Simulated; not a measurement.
# Simulated STM of Cu(111)-(2x2)-Na surface alloy, part 3 of 3

What would an STM show on Cu(111)-(2x2)-Na surface alloy at several biases?

Plane-wave DFT, LDA, built-in PAW (the session's first sound run).

So far, work function, upper face (eV): step 2 (relaxation) 3.06; step 3 (band densities for the images) 3.05.

**4. Another functional: hamiltonian.xc = "rpbe"**

This step: plane-wave DFT, RPBE, built-in PAW; Tersoff-Hamann images, but for the change named below.

The geometry is kept and the functional is RPBE; other changes against the main runs: but for the change named below files.

input.yaml

```yaml
crystal:
  lattice:
    - [5.1053109602, 0.0, 0.0]
    - [2.5526554801, 4.4213289857, 0.0]
    - [0.0, 0.0, 24.0967034153]
  atoms:
    - { symbol: Cu, position: [0.0, 0.0, 0.3527453467] }
    - { symbol: Cu, position: [0.0, 0.5, 0.3527453467] }
    - { symbol: Cu, position: [0.5, 0.0, 0.3527453467] }
    - { symbol: Cu, position: [0.5, 0.5, 0.3527453467] }
    - { symbol: Cu, position: [0.1666666667, 0.1666666667, 0.4392399362] }
    - { symbol: Cu, position: [0.1666666667, 0.6666666667, 0.4392399362] }
    - { symbol: Cu, position: [0.6666666667, 0.1666666667, 0.4392399362] }
    - { symbol: Cu, position: [0.6666666667, 0.6666666667, 0.4392399362] }
    - { symbol: Cu, position: [0.3362750577, 0.3362750577, 0.521101655] }
    - { symbol: Cu, position: [0.3362750577, 0.8274498847, 0.521101655] }
    - { symbol: Cu, position: [0.8274498847, 0.3362750577, 0.521101655] }
    - { symbol: Cu, position: [0.8333333333, 0.8333333333, 0.5204167343] }
    - { symbol: Cu, position: [-5.04698e-05, -5.04698e-05, 0.6002090481] }
    - { symbol: Cu, position: [-5.04698e-05, 0.5001009395, 0.6002090481] }
    - { symbol: Cu, position: [0.5001009395, -5.04698e-05, 0.6002090481] }
    - { symbol: Na, position: [0.5, 0.5, 0.6553190272] }
kpoints:
  mp_grid: { grid: [12, 12, 1] }
hamiltonian:
  xc: rpbe
scf:
  occupations: { method: fermi_dirac, width: 0.05 }
  convergence: { dr2_threshold: 1.0e-09 }
  n_extra_bands: 31
efield:
  axis: 3
  dipole_correction: true
  ramp_position: 0.97
  ramp_width: 0.06
output:
  band_densities: [{ e_range: [-0.4, 0] }, { e_range: [0, 0.4] }]
  write_potential: true
  write_density: true
  volumetric_format: npy
```

Launch:

```
> dft run input.yaml --threads 4 --pin off --max-ram 12288MiB --backend cpu --events-out ev --progress --plain --runs-dir out
```

Numbers of over 12 decimals in the logs are rounded to 6 here.

Log:

```text
[...]
Crystal: 16 atoms, lattice volume = 543.917 Å³
Basis set: ecut = 420 eV, 10659 PW (Γ)
Bands: 178, of which v1, the nominal top of the filled ones, is band 147 counted from 1 (146 counted from 0)
Symmetry: 6 space group operations
[...]
k-points: 19 of 144 (time reversal used)
[...]
SCF iter   1: F=—  HF=-100941.124863 eV  |F-HF|=—  |Δ(HF+E_count)|=         —  Δρ=6.61e-3  dr2=1.72e-1  ethr=1.77e-3  p=0.229 e·Å  D=7.61e-2 V/Å  ΔV_dip=-1.83 eV  dr2_dipole=2.00e-2  V_vac-E_F(+/−)=2.81/4.64 eV  ⟨swp⟩=6.7  Hψ=13615  notcnv=0  defer=236
[...]
SCF iter  14: F=-100941.121970 eV  HF=-100941.121970 eV  |F-HF|=5.53e-10  |Δ(HF+E_count)|=   1.43e-9  Δρ=2.41e-7  dr2=3.61e-10  ethr=1.00e-12  p=0.243 e·Å  D=8.08e-2 V/Å  ΔV_dip=-1.95 eV  dr2_dipole=1.96e-11  V_vac-E_F(+/−)=2.69/4.64 eV  ⟨swp⟩=14.6  Hψ=14229  notcnv=0
SCF 1 converged in 14 iterations: F = -100941.121970 eV  dr2 = 3.61e-10
[...]
SCF converged after 14 iterations
Free energy (F): -100941.121970 eV
[...]
Internal energy: -100941.076342 eV  (E = F + TS)
E sigma→0 (E₀):  -100941.099156 eV
Entropy (-TS):   -0.045627 eV (-2.852 meV/atom)
Fermi energy:    3.364469 eV
Dipole field:    D = 0.080771 V/Å  (p = 0.242786 e·Å, saw-weighted, corrected)
Work function:   Φ+ = 2.6887 eV   Φ− = 4.6350 eV
[...]
--- Band table (eV; the first three rows and the last of 19) ---
  k-point 0: bands = [... 143 lower, 2.9836, 3.1882, 3.1908, 3.1908, 4.1449, 4.2687, 4.2687, 4.7589, ... 27 higher]
  k-point 1: bands = [... 143 lower, 2.7557, 3.0936, 3.2067, 3.3006, 3.6832, 4.1189, 4.1737, 4.7510, ... 27 higher]
  k-point 2: bands = [... 143 lower, 2.5085, 2.8263, 3.1764, 3.2301, 3.6514, 3.9252, 4.0758, 4.4570, ... 27 higher]
  k-point 18: bands = [... 143 lower, 1.8249, 1.8987, 2.7070, 2.7799, 3.0094, 4.6632, 4.6641, 5.1946, ... 27 higher]
--- Band densities, each state counted as filled ---
  window                                       electrons  max residual (eV)  cut levels
  e_range: [-0.4, 0]                            2.666667             2.3e-6           0
  e_range: [0, 0.4]                             1.166667             1.5e-5           0
```

Run time: 81 s. Hardware: 4 threads of Arm Neoverse V2, shared host; peak memory 3.2 GiB.

This step gave:

- energy at zero smearing: -100941.0992 eV
- work function, upper face: 2.689 eV
- work function, lower face: 4.635 eV
- dipole along the normal: 0.2428 e·Å
- decay constant at -0.4 V: 0.8391 Å⁻¹
- decay constant at +0.4 V: 0.7854 Å⁻¹
- step between the vacuum levels: -1.946 eV

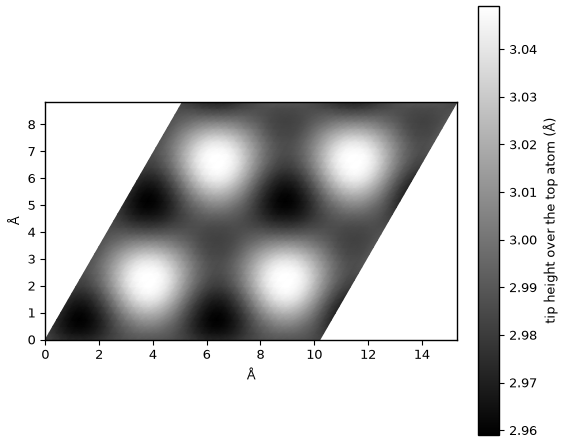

Tip height over the top atom over a1 and a2. Constant current at the density 1.077e-04 e/Å^3, sample bias -0.4 V. The cell is repeated, with its origin at the lower left corner.

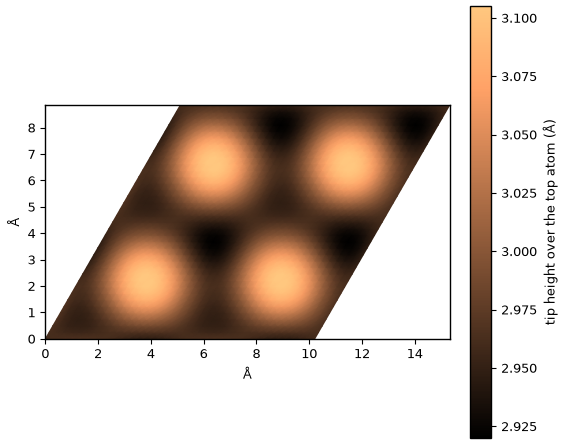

Tip height over the top atom over a1 and a2. Constant current at the density 1.349e-04 e/Å^3, sample bias +0.4 V. The cell is repeated, with its origin at the lower left corner.

The work function comes to 2.69 eV, -0.36 eV from the first level.

**5. Another functional: hamiltonian.xc = "pbe"**

This step: plane-wave DFT, PBE, built-in PAW; Tersoff-Hamann images, but for the change named below.

The geometry is kept and the functional is PBE; other changes against the main runs: but for the change named below files.

input.yaml: that of step 4 with these lines changed.

```diff
@@ -25,3 +25,3 @@
 hamiltonian:
-  xc: rpbe
+  xc: pbe
 scf:
```

Log:

```text
[...]
Crystal: 16 atoms, lattice volume = 543.917 Å³
Basis set: ecut = 420 eV, 10659 PW (Γ)
Bands: 178, of which v1, the nominal top of the filled ones, is band 147 counted from 1 (146 counted from 0)
Symmetry: 6 space group operations
[...]
k-points: 19 of 144 (time reversal used)
[...]
SCF iter   1: F=—  HF=-100860.341470 eV  |F-HF|=—  |Δ(HF+E_count)|=         —  Δρ=2.11e-3  dr2=7.18e-2  ethr=1.77e-3  p=0.229 e·Å  D=7.61e-2 V/Å  ΔV_dip=-1.83 eV  dr2_dipole=1.93e-2  V_vac-E_F(+/−)=2.93/4.76 eV  ⟨swp⟩=6.7  Hψ=13665  notcnv=0  defer=239
[...]
SCF iter  13: F=-100860.357041 eV  HF=-100860.357041 eV  |F-HF|=8.88e-10  |Δ(HF+E_count)|=   5.95e-9  Δρ=3.28e-7  dr2=5.06e-10  ethr=1.00e-12  p=0.249 e·Å  D=8.29e-2 V/Å  ΔV_dip=-2.00 eV  dr2_dipole=1.58e-11  V_vac-E_F(+/−)=2.81/4.81 eV  ⟨swp⟩=14.9  Hψ=14457  notcnv=0
SCF 1 converged in 13 iterations: F = -100860.357041 eV  dr2 = 5.06e-10
[...]
SCF converged after 13 iterations
Free energy (F): -100860.357041 eV
[...]
Internal energy: -100860.310976 eV  (E = F + TS)
E sigma→0 (E₀):  -100860.334009 eV
Entropy (-TS):   -0.046065 eV (-2.879 meV/atom)
Fermi energy:    3.214796 eV
Dipole field:    D = 0.082912 V/Å  (p = 0.249223 e·Å, saw-weighted, corrected)
Work function:   Φ+ = 2.8087 eV   Φ− = 4.8066 eV
[...]
--- Band table (eV; the first three rows and the last of 19) ---
  k-point 0: bands = [... 143 lower, 2.8420, 3.0456, 3.0491, 3.0491, 4.0002, 4.1207, 4.1207, 4.6094, ... 27 higher]
  k-point 1: bands = [... 143 lower, 2.6123, 2.9509, 3.0637, 3.1570, 3.5350, 3.9720, 4.0249, 4.6034, ... 27 higher]
  k-point 2: bands = [... 143 lower, 2.3588, 2.6773, 3.0307, 3.0846, 3.5085, 3.7783, 3.9265, 4.3066, ... 27 higher]
  k-point 18: bands = [... 143 lower, 1.6784, 1.7506, 2.5569, 2.6301, 2.8559, 4.5112, 4.5113, 5.0391, ... 27 higher]
--- Band densities, each state counted as filled ---
  window                                       electrons  max residual (eV)  cut levels
  e_range: [-0.4, 0]                            2.666667             1.2e-6           0
  e_range: [0, 0.4]                             1.166667             3.7e-5           0
```

Wall time 78 s (4 threads); peak memory 3.2 GiB; 5.2 min of CPU time.

This step gave:

```
energy at zero smearing        : -100860.3340 eV
work function, upper face      : 2.809 eV
work function, lower face      : 4.807 eV
dipole along the normal        : 0.2492 e·Å
decay constant at -0.4 V       : 0.8703 Å⁻¹
decay constant at +0.4 V       : 0.8182 Å⁻¹
step between the vacuum levels : -1.998 eV
```

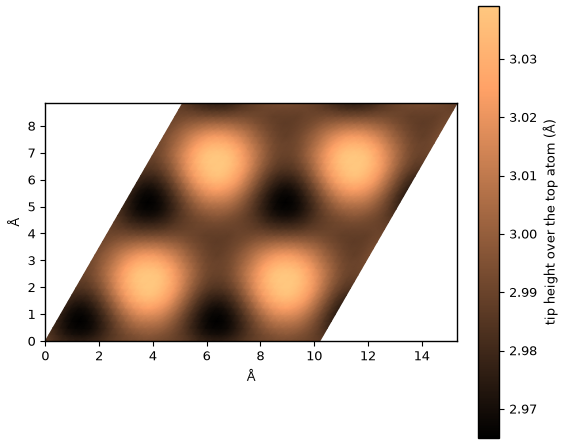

Tip height over the top atom over a1 and a2. Constant current at the density 9.495e-05 e/Å^3, sample bias -0.4 V. The cell is repeated, with its origin at the lower left corner.

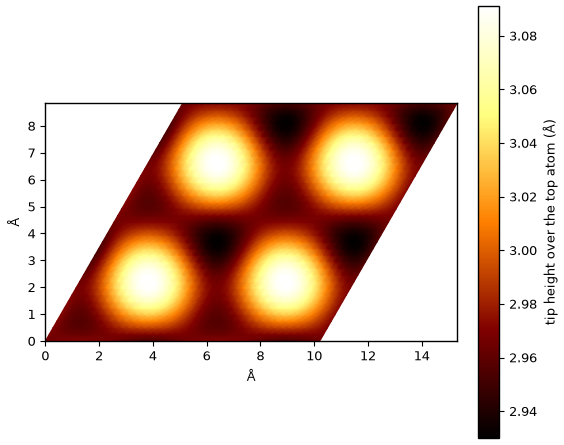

Tip height over the top atom over a1 and a2. Constant current at the density 1.178e-04 e/Å^3, sample bias +0.4 V. The cell is repeated, with its origin at the lower left corner.

The work function comes to 2.81 eV, -0.24 eV from the first level.

**6. Varying the input**

This step: plane-wave DFT, LDA, built-in PAW; Tersoff-Hamann images.

A run with a changed input: it repeats the earlier run that gave the images with kpoints.mp_grid.grid from [12, 12, 1] to [4, 4, 1]; its output block differs too.

input.yaml: that of step 5 with these lines changed.

```diff
@@ -23,5 +23,5 @@
 kpoints:
-  mp_grid: { grid: [12, 12, 1] }
+  mp_grid: { grid: [4, 4, 1] }
 hamiltonian:
-  xc: pbe
+  xc: lda
 scf:
```

Log:

```text
[...]
Crystal: 16 atoms, lattice volume = 543.917 Å³
Basis set: ecut = 420 eV, 10659 PW (Γ)
Bands: 178, of which v1, the nominal top of the filled ones, is band 147 counted from 1 (146 counted from 0)
Symmetry: 6 space group operations
[...]
k-points: 4 of 16 (time reversal used)
[...]
SCF iter   1: F=—  HF=-99797.316651 eV  |F-HF|=—  |Δ(HF+E_count)|=         —  Δρ=1.29e-2  dr2=4.82e-1  ethr=1.77e-3  p=0.229 e·Å  D=7.61e-2 V/Å  ΔV_dip=-1.83 eV  dr2_dipole=1.20e-2  V_vac-E_F(+/−)=3.27/5.10 eV  ⟨swp⟩=6.5  Hψ=2843  notcnv=0  defer=55
[...]
SCF iter  15: F=-99797.203119 eV  HF=-99797.203119 eV  |F-HF|=2.18e-9  |Δ(HF+E_count)|=   6.46e-9  Δρ=2.13e-7  dr2=2.67e-10  ethr=1.00e-12  p=0.263 e·Å  D=8.76e-2 V/Å  ΔV_dip=-2.11 eV  dr2_dipole=2.39e-11  V_vac-E_F(+/−)=3.05/5.16 eV  ⟨swp⟩=13.8  Hψ=2848  notcnv=0
SCF 1 converged in 15 iterations: F = -99797.203119 eV  dr2 = 2.67e-10
[...]
SCF converged after 15 iterations
Free energy (F): -99797.203119 eV
[...]
Internal energy: -99797.138397 eV  (E = F + TS)
E sigma→0 (E₀):  -99797.170758 eV
Entropy (-TS):   -0.064722 eV (-4.045 meV/atom)
Fermi energy:    2.871589 eV
Dipole field:    D = 0.087600 V/Å  (p = 0.263314 e·Å, saw-weighted, corrected)
Work function:   Φ+ = 3.0495 eV   Φ− = 5.1603 eV
[...]
--- Band table (eV) ---
  k-point 0: bands = [... 143 lower, 2.5252, 2.7193, 2.7292, 2.7292, 3.6716, 3.7943, 3.7943, 4.2547, ... 27 higher]
  k-point 1: bands = [... 143 lower, 1.6634, 2.3367, 2.6716, 2.7743, 3.1195, 3.5323, 3.5505, 3.6968, ... 27 higher]
  k-point 2: bands = [... 143 lower, 1.8274, 1.8757, 2.7419, 2.7975, 3.3556, 3.5366, 3.5489, 3.9192, ... 27 higher]
  k-point 3: bands = [... 143 lower, 1.5218, 1.6203, 1.7437, 2.6921, 2.9102, 3.3412, 4.8367, 4.9257, ... 27 higher]
--- Band densities, each state counted as filled ---
  window                                       electrons  max residual (eV)  cut levels
  e_range: [-0.4, 0]                            3.500000             2.3e-6           0
  e_range: [0, 0.4]                             1.500000             8.3e-6           0
```

Run time: 19 s. Hardware: 4 threads; peak memory 1.7 GiB; 57 s of CPU time.

| quantity | this run | earlier run | difference |
| --- | --- | --- | --- |
| dipole along the normal (e·Å) | 0.2633 | 0.2644 | -0.0011 |
| decay constant at -0.4 V (Å⁻¹) | 0.8809 | 0.9171 | -0.036 |
| corrugation at -0.4 V, setpoint from 3 Å (Å) | 0.07128 | 0.06959 | 0.0017 |
| decay constant at +0.4 V (Å⁻¹) | 1.147 | 0.8677 | 0.28 |
| corrugation at +0.4 V, setpoint from 3 Å (Å) | 0.5506 | 0.1508 | 0.40 |

What moves beyond 0.01 in its unit (for the dipole 0.5 % and 5e-5 e·Å, for corrugations under 0.1 Å a tenth of their size): corrugation at +0.4 V, setpoint from 3 Å (+0.4 Å), decay constant at +0.4 V (+0.279 Å⁻¹) and decay constant at -0.4 V (-0.0362 Å⁻¹).

The change shows in the results, which are not taken further.

**7. Varying the input**

This step: plane-wave DFT, LDA, built-in PAW; Tersoff-Hamann images, but for the change named below.

Another changed input: it repeats the earlier run that gave the images with hamiltonian.xc from lda to rpbe and crystal.symmetry to detect: false; its output block differs too.

input.yaml: that of step 6 with these lines changed.

```diff
@@ -22,6 +22,7 @@
     - { symbol: Na, position: [0.5, 0.5, 0.6553190272] }
+  symmetry: { detect: false }
 kpoints:
-  mp_grid: { grid: [4, 4, 1] }
+  mp_grid: { grid: [12, 12, 1] }
 hamiltonian:
-  xc: lda
+  xc: rpbe
 scf:
```

Log:

```text
[...]
Crystal: 16 atoms, lattice volume = 543.917 Å³
Basis set: ecut = 420 eV, 10659 PW (Γ)
Bands: 178, of which v1, the nominal top of the filled ones, is band 147 counted from 1 (146 counted from 0)
Symmetry: 1 space group operations
k-points: 74 of 144 (time reversal used)
[...]
SCF iter   1: F=—  HF=-100941.124831 eV  |F-HF|=—  |Δ(HF+E_count)|=         —  Δρ=6.60e-3  dr2=1.71e-1  ethr=1.77e-3  p=0.229 e·Å  D=7.61e-2 V/Å  ΔV_dip=-1.83 eV  dr2_dipole=1.99e-2  V_vac-E_F(+/−)=2.81/4.64 eV  ⟨swp⟩=6.6  Hψ=52849  notcnv=0  defer=993
[...]
SCF iter  14: F=-100941.121970 eV  HF=-100941.121970 eV  |F-HF|=7.86e-10  |Δ(HF+E_count)|=  6.69e-10  Δρ=2.37e-7  dr2=3.58e-10  ethr=1.00e-12  p=0.243 e·Å  D=8.08e-2 V/Å  ΔV_dip=-1.95 eV  dr2_dipole=1.96e-11  V_vac-E_F(+/−)=2.69/4.64 eV  ⟨swp⟩=14.7  Hψ=57034  notcnv=0
SCF 1 converged in 14 iterations: F = -100941.121970 eV  dr2 = 3.58e-10
[...]
SCF converged after 14 iterations
Free energy (F): -100941.121970 eV
[...]
Internal energy: -100941.076342 eV  (E = F + TS)
E sigma→0 (E₀):  -100941.099156 eV
Entropy (-TS):   -0.045627 eV (-2.852 meV/atom)
Fermi energy:    3.364469 eV
Dipole field:    D = 0.080771 V/Å  (p = 0.242786 e·Å, saw-weighted, corrected)
Work function:   Φ+ = 2.6887 eV   Φ− = 4.6350 eV
[...]
--- Band table (eV; the first three rows and the last of 74) ---
  k-point 0: bands = [... 143 lower, 2.9836, 3.1882, 3.1908, 3.1908, 4.1449, 4.2687, 4.2687, 4.7589, ... 27 higher]
  k-point 1: bands = [... 143 lower, 2.7557, 3.0936, 3.2067, 3.3006, 3.6832, 4.1189, 4.1737, 4.7510, ... 27 higher]
  k-point 2: bands = [... 143 lower, 2.5085, 2.8263, 3.1764, 3.2301, 3.6514, 3.9252, 4.0758, 4.4570, ... 27 higher]
  k-point 73: bands = [... 143 lower, 2.3279, 2.3785, 3.2151, 3.2736, 3.8766, 4.0437, 4.0809, 4.4355, ... 27 higher]
--- Band densities, each state counted as filled ---
  window                                       electrons  max residual (eV)  cut levels
  e_range: [-0.4, 0]                            2.666667             2.4e-6           0
  e_range: [0, 0.4]                             1.166667             1.6e-5           0
```

It took 6.2 min on 4 threads; peak memory 7.1 GiB; 25 min of CPU time.

This step gave:

```yaml
energy_at_zero_smearing: -100941.0992 eV
work_function_upper_face: 2.689 eV
work_function_lower_face: 4.635 eV
dipole_along_the_normal: 0.2428 e·Å
decay_constant_at_minus_0p4_v: 0.8391 Å⁻¹
decay_constant_at_plus_0p4_v: 0.7854 Å⁻¹
step_between_the_vacuum_levels: -1.946 eV
```

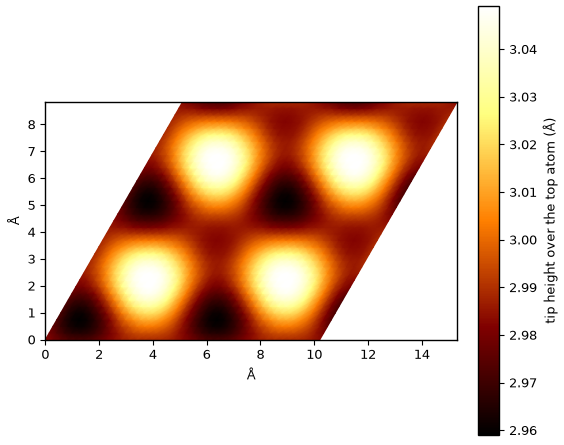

Tip height over the top atom over a1 and a2. Constant current at the density 1.077e-04 e/Å^3, sample bias -0.4 V. The cell is repeated, with its origin at the lower left corner.

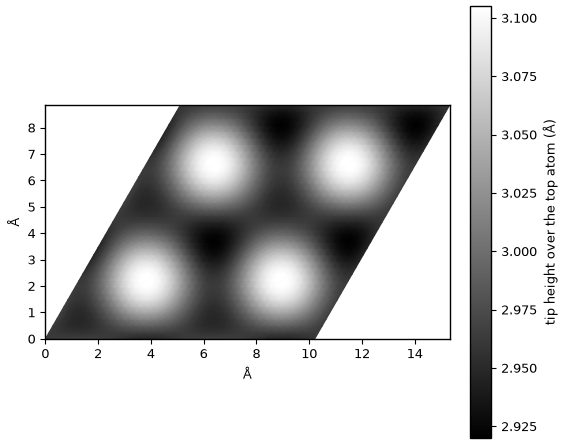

Tip height over the top atom over a1 and a2. Constant current at the density 1.349e-04 e/Å^3, sample bias +0.4 V. The cell is repeated, with its origin at the lower left corner.

| quantity | this run | earlier run | difference |
| --- | --- | --- | --- |
| work function, upper face (eV) | 2.689 | 3.045 | -0.36 |
| work function, lower face (eV) | 4.635 | 5.165 | -0.53 |
| dipole along the normal (e·Å) | 0.2428 | 0.2644 | -0.022 |
| decay constant at -0.4 V (Å⁻¹) | 0.8391 | 0.9171 | -0.078 |
| corrugation at -0.4 V, setpoint from 3 Å (Å) | 0.09082 | 0.06959 | 0.021 |
| decay constant at +0.4 V (Å⁻¹) | 0.7854 | 0.8677 | -0.082 |
| corrugation at +0.4 V, setpoint from 3 Å (Å) | 0.1875 | 0.1508 | 0.037 |

What moves beyond 0.01 in its unit (for the dipole 0.5 % and 5e-5 e·Å, for corrugations under 0.1 Å a tenth of their size): work function, lower face (-0.53 eV), work function, upper face (-0.356 eV), dipole along the normal (-0.0216 e·Å), decay constant at +0.4 V (-0.0823 Å⁻¹) and decay constant at -0.4 V (-0.078 Å⁻¹), among others.

**8. What came out**

| Quantity | Value |
| --- | --- |
| work function | 3.05 eV |
| filled states, sample bias -0.05 V, setpoint the mean density at 3 Å | corrugation 0.24 Å, highest over Na |
| filled states, sample bias -0.05 V, setpoint the mean density at 4.5 Å | corrugation 0.093 Å, highest over Na |
| filled states, sample bias -0.4 V, setpoint the mean density at 3 Å | corrugation 0.070 Å, highest over Na |
| filled states, sample bias -0.4 V, setpoint the mean density at 4.5 Å | corrugation 0.022 Å, highest over Na |
| filled states, sample bias -1.2 V, setpoint the mean density at 3 Å | corrugation 0.076 Å, highest over Na |
| filled states, sample bias -1.2 V, setpoint the mean density at 4.5 Å | corrugation 0.027 Å, highest over Na |
| empty states, sample bias +0.4 V, setpoint the mean density at 3 Å | corrugation 0.15 Å, highest over Na |
| empty states, sample bias +0.4 V, setpoint the mean density at 4.5 Å | corrugation 0.063 Å, highest over Na |
| empty states, sample bias +1.2 V, setpoint the mean density at 3 Å | corrugation 0.13 Å, highest over Na |
| empty states, sample bias +1.2 V, setpoint the mean density at 4.5 Å | corrugation 0.054 Å, highest over Na |

The bright spots lie over Na in the filled states and over Na in the empty states, with corrugations from 0.022 to 0.24 Å. Between 3 and 5 Å the density falls as exp(−2κz) with κ from 0.82 to 0.96 Å⁻¹, so the current drops by a factor of 5.2 to 6.8 per ångström. Windows of 0.1 eV or less hold few states of the mesh, so their images are sensitive to sampling. The Tersoff-Hamann model takes an s-wave tip and leaves out forces between tip and sample. The in-plane cell was held at the value typed in, not relaxed.

[Logs are printed without paths, hosts, clocks, repeated set-up lines and the standing remarks that a program may print on its own settings, such as how far it seeks lower states.]

[Hosts, paths, dates, database ids (printed as entryN), source tags and the programs' standing remarks are cut or masked in the printed files.]
